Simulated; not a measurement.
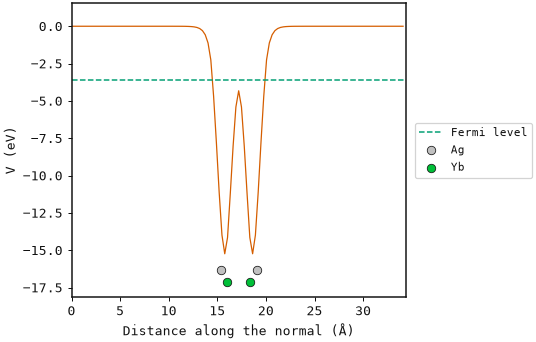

Plane-averaged electrostatic potential energy of an electron across the slab; circles at the bottom mark the heights of the atoms (positions after relaxation).

The input:

```
crystal:
  lattice:
    - [4.6236427593, 0.0, 0.0]
    - [0.0, 5.8683467851, 0.0]
    - [0.0, 0.0, 34.3986825145]
  atoms:
    - { symbol: Ag, position: [0.75, 0.1406660623, 0.4389607254] }
    - { symbol: Yb, position: [0.25, 0.3627434341, 0.4846836584] }
    - { symbol: Yb, position: [0.75, 0.8627434341, 0.5153163416] }
    - { symbol: Ag, position: [0.25, 0.6406660623, 0.5610392746] }
  periodic: [true, true, false]
basis:
  ecutwfc: 420
kpoints:
  mp_grid: { grid: [10, 8, 1] }
hamiltonian:
  xc: pbe
  dispersion: d3bj
scf:
  occupations: { method: gaussian, width: 0.1 }
output:
  forces: true
  stress: true
  eigenvalues: true
  write_density: true
  write_potential: true
  elf: true
  volumetric_format: npy
relax:
  adjacent_minimum: "off"
  f_tol: 0.005
  max_steps: 80
  cell: { stress_2d_tol: 0.02 }
```

Launched with:
```bash
dft run input.yaml --threads 4 --pin off --max-ram 10240MiB --backend cpu --events-out ev --progress --plain --runs-dir out
```

Read off the work function of each face.

Answer. The work function is 3.59 eV, the same on both faces. The two vacuum levels agree, so the slab has no net dipole along its normal.

How thick are slab and vacuum?

Answer. The outermost atoms are 3.7 Å apart, which leaves 30.7 Å of vacuum in a cell 34.4 Å high.

Spin-orbit coupling is left out, which matters for Yb.

The PBE+D3(BJ) cell relaxation behind this (4 atoms in its input) needed 14 min on 4 threads of Arm Neoverse V2, with a peak memory of 2 GiB. The host was shared with other jobs. The program was a development build.
